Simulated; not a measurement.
**CdTe: single-point calculation**

CdTe (F-43m, 2 atoms in the cell), set up with DFT, PBE, plane waves, PAW.

The structure was built on a prototype by a generator; it need not be a known phase.

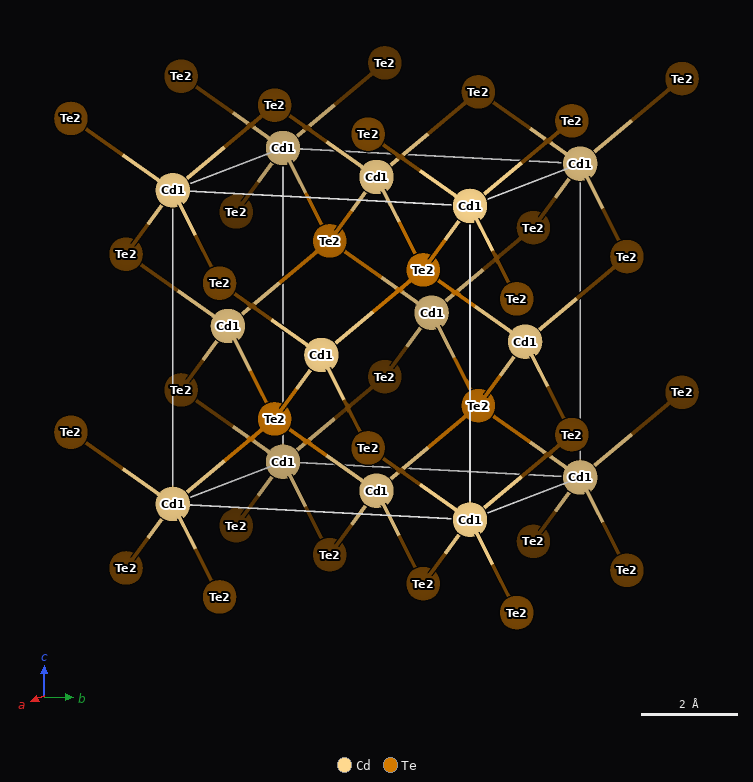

The structure (ball-and-stick view of the cell 4 times as large as that of the calculation, set on its symmetry axes, seen slightly off an axis; neighbours outside the cell are drawn fainter; atoms are numbered from 1 in the order of the input). An atom can appear more than once, as a periodic image.

Input file:
```yaml
crystal:
  lattice:
    - [0.0, 3.3090893088, 3.3090893088]
    - [3.3090893088, 0.0, 3.3090893088]
    - [3.3090893088, 3.3090893088, 0.0]
  atoms:
    - { symbol: Cd, position: [0.0, 0.0, 0.0] }
    - { symbol: Te, position: [0.25, 0.25, 0.25] }
basis:
  ecutwfc: 420
  ecutrho_ratio: 4
kpoints:
  mp_grid: { grid: [0, 10, 10] }
hamiltonian:
  xc: pbe
scf:
  occupations: { method: gaussian, width: 0.05 }
  max_iter: 50
output:
  forces: true
  stress: true
```

Machine: 2 threads of Arm Neoverse V2, 24 GiB of memory available, shared host.

Run as:
```bash
dft run input.yaml --threads 2 --pin off --max-ram 2662MiB --backend cpu --events-out ev --progress --plain --runs-dir out
```

Output:
```
Error: invalid value for `kpoints.mp_grid.grid`: each dimension must be in 1..=255
```

What the run reported:

```json
{"quantity": "outcome", "value": "refused by the program"}
{"quantity": "space group (tolerance 0.01 Å)", "value": "F-43m (216)"}
```

This input holds a deliberate fault: a mesh with a zero or a mesh and a spacing (`kpoints.mp_grid.grid`). The program refused the input: “invalid value for `kpoints.mp_grid.grid`: each dimension must be in 1..=255”

Time and hardware: the run behind this (2 atoms in its input) lasted 0.05 s of wall time on 2 threads of Arm Neoverse V2. The machine was shared, so the time is rough. The program was a development build.
